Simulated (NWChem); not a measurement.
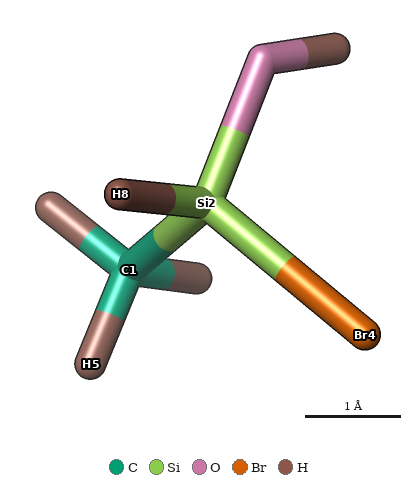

**Figure 1.** The input geometry (stick view, seen at a tilt; atoms are numbered from 1 in the order of the input).

**Energy and gradient calculation of CH5BrOSi (part 1 of 2)**

- system: CH5BrOSi
- method: B3LYP/6-31G*, RKS (NWChem 7.3.0)

The geometry comes from this level: PBE0-D4/def2-TZVP.

### The input
```
start job
title "CH5BrOSi"
memory stack 880 mb heap 220 mb global 1100 mb
geometry units angstroms noautosym nocenter noautoz
  C     -0.516100     1.011300    -0.365300
  Si    -0.062800    -0.654100     0.307500
  O      1.369200    -0.668200     1.099800
  Br     0.017000    -2.077700    -1.414100
  H     -1.493800     0.972500    -0.851000
  H     -0.558500     1.742900     0.446100
  H      0.215100     1.350700    -1.102500
  H     -1.054900    -1.172500     1.270800
  H      2.173300    -0.551300     0.591600
end
basis cartesian
  C library 6-31G*
  Si library 6-31G*
  O library 6-31G*
  Br library 6-31G*
  H library 6-31G*
end
dft
  xc b3lyp
  grid fine
  convergence energy 1e-08
  maxiter 100
  mulliken
  noprint "final vectors analysis"
end
task dft gradient
```

Run on 1 thread of AMD EPYC (Zen 5), 16 GiB of memory available, shared host.

Command:
```bash
nwchem job.nw > job.out
```

### Log
```
Northwest Computational Chemistry Package (NWChem) 7.3.0
             --------------------------------------------------------

           Job information
           ---------------

    nwchem branch   = 7.3.0
    use scalapack   = T
    input           = job.nw
    prefix          = job.
    data base       = ./job.db
    status          = startup
    nproc           =        1

           Memory information
           ------------------

    heap     =     28835840 doubles =      220.0 Mbytes
    stack    =    115343357 doubles =      880.0 Mbytes
    global   =    144179200 doubles =     1100.0 Mbytes (distinct from heap & stack)
    total    =    288358397 doubles =     2200.0 Mbytes
    verify   = yes
    hardfail = no

           Directory information
           ---------------------

  0 permanent = .
  0 scratch   = .

                                NWChem Input Module
                                -------------------

                                     CH5BrOSi
                                     --------

 Scaling coordinates for geometry "geometry" by  1.889725989
 (inverse scale =  0.529177249)

                             Geometry "geometry" -> ""
                             -------------------------

 Output coordinates in angstroms (scale by  1.889725989 to convert to a.u.)

  No.       Tag          Charge          X              Y              Z
 ---- ---------------- ---------- -------------- -------------- --------------
    1 C                    6.0000    -0.51610000     1.01130000    -0.36530000
    2 Si                  14.0000    -0.06280000    -0.65410000     0.30750000
    3 O                    8.0000     1.36920000    -0.66820000     1.09980000
    4 Br                  35.0000     0.01700000    -2.07770000    -1.41410000
    5 H                    1.0000    -1.49380000     0.97250000    -0.85100000
    6 H                    1.0000    -0.55850000     1.74290000     0.44610000
    7 H                    1.0000     0.21510000     1.35070000    -1.10250000
    8 H                    1.0000    -1.05490000    -1.17250000     1.27080000
    9 H                    1.0000     2.17330000    -0.55130000     0.59160000

      Atomic Mass
      -----------

      C                 12.000000
      Si                27.976930
      O                 15.994910
      Br                79.916500
      H                  1.007825

 Effective nuclear repulsion energy (a.u.)     331.8712693166

            Nuclear Dipole moment (a.u.)
            ----------------------------
        X                 Y               Z
 ---------------- ---------------- ----------------
    12.9521819257  -148.9338405024   -72.2383663928

            XYZ format geometry
            -------------------
     9
 geometry
 C                    -0.51610000     1.01130000    -0.36530000
 Si                   -0.06280000    -0.65410000     0.30750000
 O                     1.36920000    -0.66820000     1.09980000
 Br                    0.01700000    -2.07770000    -1.41410000
 H                    -1.49380000     0.97250000    -0.85100000
 H                    -0.55850000     1.74290000     0.44610000
 H                     0.21510000     1.35070000    -1.10250000
 H                    -1.05490000    -1.17250000     1.27080000
 H                     2.17330000    -0.55130000     0.59160000

 ==============================================================================
                                internuclear distances
 ------------------------------------------------------------------------------
       center one      |      center two      | atomic units |  angstroms
 ------------------------------------------------------------------------------
    2 Si               |   1 C                |     3.50069  |     1.85248
    3 O                |   2 Si               |     3.09278  |     1.63663
    4 Br               |   2 Si               |     4.22425  |     2.23538
    5 H                |   1 C                |     2.06431  |     1.09239
    6 H                |   1 C                |     2.06613  |     1.09335
    7 H                |   1 C                |     2.06431  |     1.09239
    8 H                |   2 Si               |     2.79075  |     1.47680
    9 H                |   3 O                |     1.81109  |     0.95839
 ------------------------------------------------------------------------------
                         number of included internuclear distances:          8
 ==============================================================================

 ==============================================================================
                                 internuclear angles
 ------------------------------------------------------------------------------
        center 1       |       center 2       |       center 3       |  degrees
 ------------------------------------------------------------------------------
    2 Si               |   1 C                |   5 H                |   110.40
    2 Si               |   1 C                |   6 H                |   109.97
    2 Si               |   1 C                |   7 H                |   111.14
    5 H                |   1 C                |   6 H                |   108.60
    5 H                |   1 C                |   7 H                |   108.06
    6 H                |   1 C                |   7 H                |   108.60
    1 C                |   2 Si               |   3 O                |   113.43
    1 C                |   2 Si               |   4 Br               |   107.55
    1 C                |   2 Si               |   8 H                |   112.84
    3 O                |   2 Si               |   4 Br               |   109.64
    3 O                |   2 Si               |   8 H                |   105.60
    4 Br               |   2 Si               |   8 H                |   107.63
    2 Si               |   3 O                |   9 H                |   118.45
 ------------------------------------------------------------------------------
                            number of included internuclear angles:         13
 ==============================================================================

                      Basis "ao basis" -> "" (cartesian)
                      -----
  [basis functions not shown]

 Summary of "ao basis" -> "" (cartesian)
 ------------------------------------------------------------------------------
       Tag                 Description            Shells   Functions and Types
 ---------------- ------------------------------  ------  ---------------------
 C                           6-31G*                  6       15   3s2p1d
 Si                          6-31G*                  8       19   4s3p1d
 O                           6-31G*                  6       15   3s2p1d
 Br                          6-31G*                 12       35   5s4p3d
 H                           6-31G*                  2        2   2s

                                 NWChem DFT Module
                                 -----------------

                                     CH5BrOSi

 Summary of "ao basis" -> "ao basis" (cartesian)
 ------------------------------------------------------------------------------
       Tag                 Description            Shells   Functions and Types
 ---------------- ------------------------------  ------  ---------------------
 C                           6-31G*                  6       15   3s2p1d
 Si                          6-31G*                  8       19   4s3p1d
 O                           6-31G*                  6       15   3s2p1d
 Br                          6-31G*                 12       35   5s4p3d
 H                           6-31G*                  2        2   2s

  Caching 1-el integrals
  itol2e modified to match energy
  convergence criterion.
  tol_rho modified to match energy
  convergence criterion.

            General Information
            -------------------
          SCF calculation type: DFT
          Wavefunction type:  closed shell.
          No. of atoms     :     9
          No. of electrons :    68
           Alpha electrons :    34
            Beta electrons :    34
          Charge           :     0
          Spin multiplicity:     1
          Use of symmetry is: off; symmetry adaption is: off
          Maximum number of iterations: 100
          AO basis - number of functions:    94
                     number of shells:    42
          Convergence on energy requested:  1.00D-08
          Convergence on density requested:  1.00D-05
          Convergence on gradient requested:  5.00D-04

              XC Information
              --------------
                         B3LYP Method XC Potential
                     Hartree-Fock (Exact) Exchange  0.200
                        Slater Exchange Functional  0.800 local
                    Becke 1988 Exchange Functional  0.720 non-local
              Lee-Yang-Parr Correlation Functional  0.810
                  VWN I RPA Correlation Functional  0.190 local

             Grid Information
             ----------------
          Grid used for XC integration:  fine
          Radial quadrature: Mura-Knowles
          Angular quadrature: Lebedev.
          Tag              B.-S. Rad. Rad. Pts. Rad. Cut. Ang. Pts.
          ---              ---------- --------- --------- ---------
          C                   0.70       70          10.0       590
          Si                  1.10      123           9.0       770
          O                   0.60       70          10.0       590
          Br                  1.15      140          11.0       974
          H                   0.35       60          12.0       590
          Grid pruning is: on
          Number of quadrature shells:   703
          Spatial weights used:  Erf1
```

The NWChem run behind this (9 atoms in its input) took 23 s of wall time on one thread of AMD EPYC 9R45 (Zen 5). The machine was shared with other jobs.
